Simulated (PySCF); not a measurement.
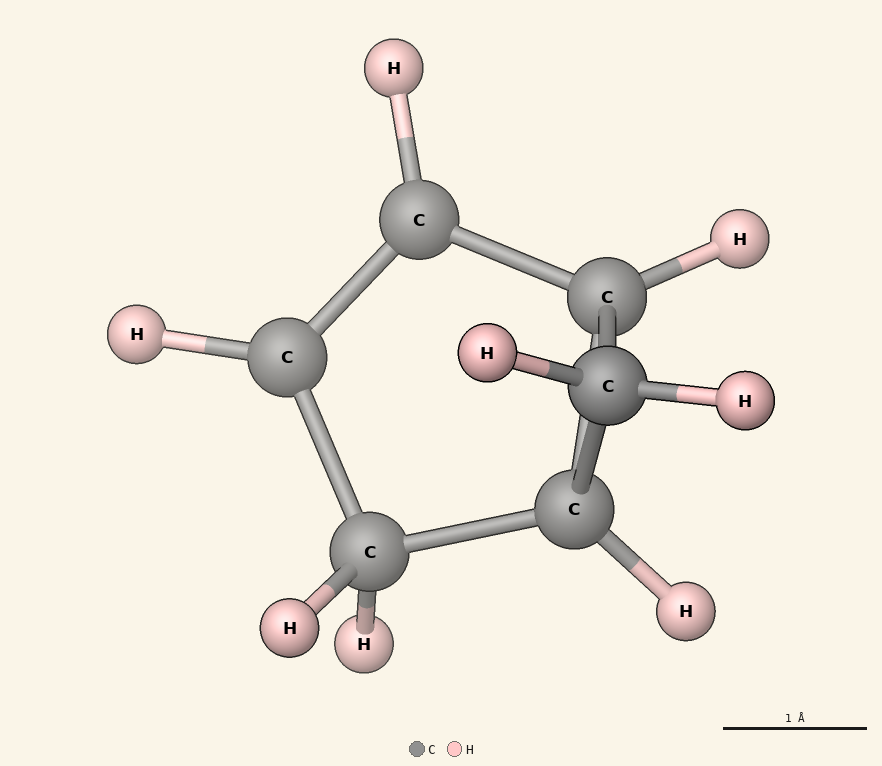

Atoms fade into the background with distance from the viewer. Computed geometry: PBE0-D3(BJ)/def2-SVP optimisation. No frequency run is at hand to confirm it as a minimum. Masses are those of the most abundant isotopes; constants are for the rigid equilibrium geometry.

What kind of rotor is it, and what are its rotational constants in GHz?

Answer. An asymmetric top (C1): A = 6.35, B = 4.53, C = 3.22 GHz. Ray's parameter κ is −0.16, midway between the limits.

Run time: the PBE0-D3(BJ)/def2-SVP geometry optimisation behind this (14 atoms in its input) needed 31 s on one thread of AMD EPYC 9B45, with a peak memory of 0.5 GiB. The host was shared, so the time is rough.
